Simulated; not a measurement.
CH$_{3}$NTeZn: several calculations on one system

### Relaxation

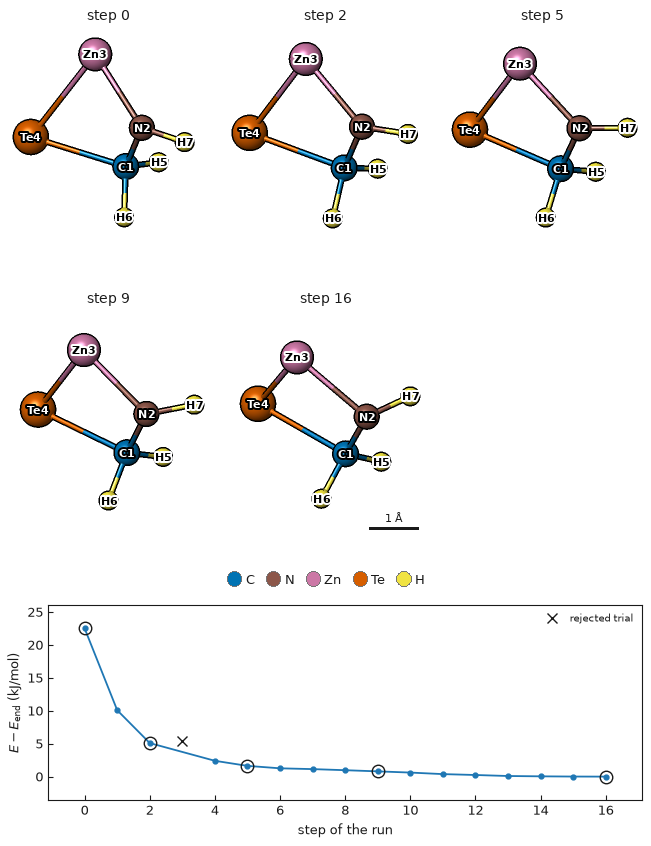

Frames of a relaxation of CH$_{3}$NTeZn, marked on the history of the run. A ball-and-stick model, seen at a tilt.

The run was meant to prepare an end point of a later path (hydrogen shift) calculation, from a guessed geometry; whether the relaxed structure still is that end point isn't judged here.

Computed with RKS CAM-B3LYP/def2-SVP. Set-up: no spin polarisation; force threshold 0.02 eV/Å; at most 50 steps.

Q: Describe the path.

A: The atom that moves furthest after the best rigid fit is H7 (0.81 Å). By element the largest moves are H 0.81 Å, Zn 0.72 Å, Te 0.55 Å, N 0.21 Å, C 0.14 Å. Some distances before and after: C1–Te4 2.180 → 2.400 Å, Zn3–Te4 2.508 → 2.458 Å, C1–N2 1.434 → 1.421 Å, N2–Zn3 1.901 → 1.910 Å. Bond angles that change, for instance: Zn3–N2–H7 143.2° → 113.1°, N2–Zn3–Te4 82.9° → 94.1°, Te4–C1–H6 109.0° → 98.3°. Over 15 accepted moves (16 points after the start) the energy falls by 22.5 kJ/mol. Largest force component: 0.58 eV/Å at the start, 0.013 eV/Å at the end. The line search rejected the trial step at point 3 of the run, counted from 0. From step 0 to 2: Zn3 moves most (0.25 Å), energy −17.4 kJ/mol. From step 2 to 5: H7 moves most (0.20 Å), energy −3.46 kJ/mol. From step 5 to 9: H7 moves most (0.19 Å), energy −0.83 kJ/mol. From step 9 to 16: H7 moves most (0.23 Å), energy −0.80 kJ/mol.

```tsv
step	E − E(0), kJ/mol	largest force component, eV/Å	note
0	0.00	0.5775	
1	-12.42	0.6070	
2	-17.41	0.3975	
3	-17.09	0.9801	rejected
4	-20.10	0.1242	
5	-20.87	0.1370	
6	-21.24	0.0880	
7	-21.36	0.2985	
8	-21.53	0.1365	
9	-21.70	0.0510	
10	-21.89	0.4372	
11	-22.12	0.2230	
12	-22.25	0.0852	
13	-22.41	0.0418	
14	-22.46	0.1610	
15	-22.49	0.0536	
16	-22.50	0.0131
```

### Relaxation

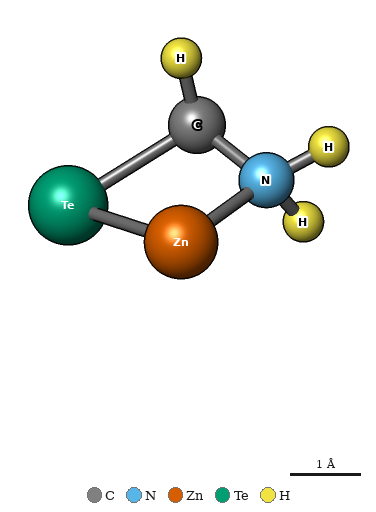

CH3NTeZn, before the relaxation. The picture is a ball-and-stick view, seen from a free direction.

The run was meant to prepare an end point of a later path (hydrogen shift) calculation, from a guessed geometry; whether the relaxed structure still is that end point isn't judged here.

Level of theory: RKS CAM-B3LYP/def2-SVP.

The input:
```yaml
crystal:
  periodic: [false, false, false]
  atoms:
    - { symbol: C, position_ang: [-0.40467, 0.35618, -0.10751] }
    - { symbol: "N", position_ang: [0.92869, 0.11089, 0.35985] }
    - { symbol: Zn, position_ang: [0.80077, -1.78221, 0.23926] }
    - { symbol: Te, position_ang: [-0.927, -1.24157, -1.49585] }
    - { symbol: H, position_ang: [-1.1758, 0.37267, 0.6713] }
    - { symbol: H, position_ang: [1.64597, 0.56774, -0.23882] }
    - { symbol: H, position_ang: [1.23209, 0.86928, 0.96506] }
basis:
  gaussian: { orbitals: def2-SVP }
hamiltonian:
  xc: cam_b3lyp
relax:
  f_tol: 0.02
  max_steps: 50
```

Launched with:
```bash
dft run input.yaml --threads 2 --pin off --max-ram 3072MiB --backend cpu --events-out ev --progress --plain --runs-dir out
```

**What does the optimiser find from here?**

The energy falls by 2.198 eV in 32 accepted moves (37 points after the start). The largest force component goes from 4 to 0.014 eV/Å. The line search rejected the trial steps at points 9, 14, 22, 24, 32 of the run, counted from 0. The forces were under the threshold at step 15 (counted from 0), but the run went on from there. The largest move after the best rigid fit is that of Zn3, 1.97 Å. Largest moves by element: Zn 1.97 Å, H 1.11 Å, Te 0.60 Å, N 0.47 Å, C 0.20 Å. Some distances before and after: N2–Zn3 1.901 → 3.814 Å, C1–Zn3 2.479 → 4.391 Å, Zn3–Te4 2.508 → 4.182 Å, C1–Te4 2.180 → 2.012 Å. Bonds break, among them: N2–Zn3 (1.90 → 3.81 Å), Zn3–Te4 (2.51 → 4.18 Å). Bond angles that change, for instance: H6–N2–H7 79.0° → 118.2°, N2–C1–Te4 107.8° → 126.8°, Te4–C1–H5 107.2° → 119.8°.

The structure at the end:

```xyz
7

C    -0.5803    0.4209   -0.0470
N     0.6400    0.4708    0.4630
Zn    2.3514   -2.8296   -0.3898
Te   -1.3752   -1.0800   -1.1251
H    -1.1805    1.3143    0.1682
H     1.2782   -0.3105    0.3241
H     0.9665    1.2671    0.9998
```

The end point in the same view:

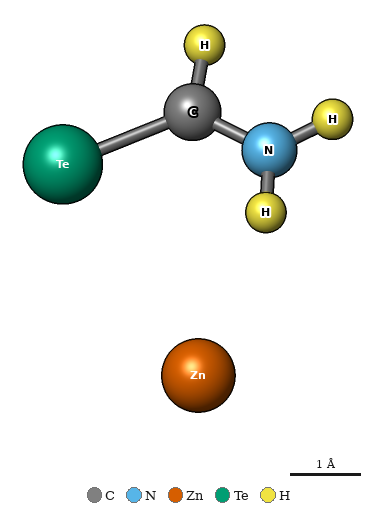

### Path

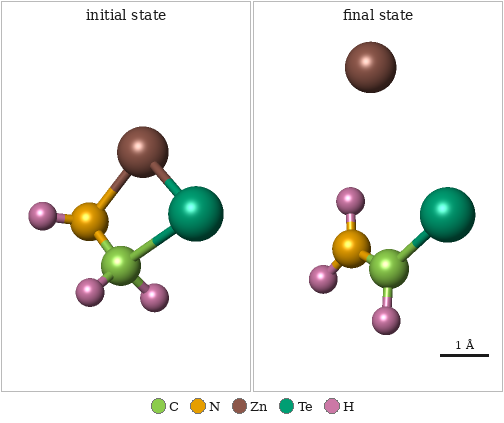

The two relaxed end points of a path for CH3NTeZn. Style: ball-and-stick. Shown at a tilt.

Level of theory: RKS CAM-B3LYP/def2-SVP.

Settings: 5 movable images; climbing image; force threshold 0.05 eV/Å; iteration limit 60.

Start:
```xyz
7

C    -0.3368    0.4829   -0.1130
N     0.9603    0.3060    0.4384
Zn    1.1287   -1.4545   -0.2833
Te   -1.1920   -1.5363   -1.0880
H    -1.1246    0.7693    0.5983
H    -0.3590    1.1139   -1.0095
H     0.9233    0.3186    1.4572
```

End:
```xyz
7

C    -0.9471    0.3806    0.1488
N     0.3309    0.5527    0.4468
Zn    2.2765   -2.2269   -1.2960
Te   -1.7250   -1.0373   -1.0475
H    -1.6098    1.1125    0.6284
H     1.0301   -0.0762    0.0560
H     0.6443    1.2946    1.0635
```

> Predict the minimum-energy path and its barrier.

The highest point, image 2, lies 2.45 eV above the start and 2.68 eV above the end; the end is at −0.23 eV relative to the start. Breaking: C1–H6 (1.10 → 1.31 at the top → 2.03 Å), N2–Zn3 (1.91 → 2.09 at the top → 3.81 Å), Zn3–Te4 (2.46 → 2.71 at the top → 4.18 Å). Forming: N2–H6 (2.12 → 1.22 at the top → 1.02 Å). The band converged in 13 iterations. The largest component of the band force went from 72 to 0.047 eV/Å. The climbing image converged on the top of the path. Its vibrational analysis gives one imaginary mode (1692i cm⁻¹), as a transition state must have.

Energies of the converged images:

| image | path (Å) | E (eV) |
| --- | --- | --- |
| 0 | 0.00 | 0.000 |
| 1 | 0.87 | 0.046 |
| 2 | 1.74 | 2.449 |
| 3 | 2.64 | 0.301 |
| 4 | 3.55 | -0.211 |
| 5 | 4.46 | -0.221 |
| 6 | 5.36 | -0.227 |

The geometry at the top of the path:

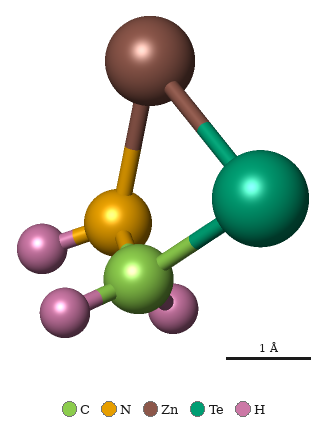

Wall-clock times: CAM-B3LYP/def2-SVP relaxation (2 runs, 7 atoms), 91 s to 3.1 min each; CAM-B3LYP/def2-SVP vibrational analysis, 2.4 min; CAM-B3LYP/def2-SVP path search (7 atoms), 5.3 min. They ran on 2 threads of Intel Xeon Platinum 8488C (Sapphire Rapids). Each time covers all that its run computed. The hosts were shared with other jobs. The program was a development build.
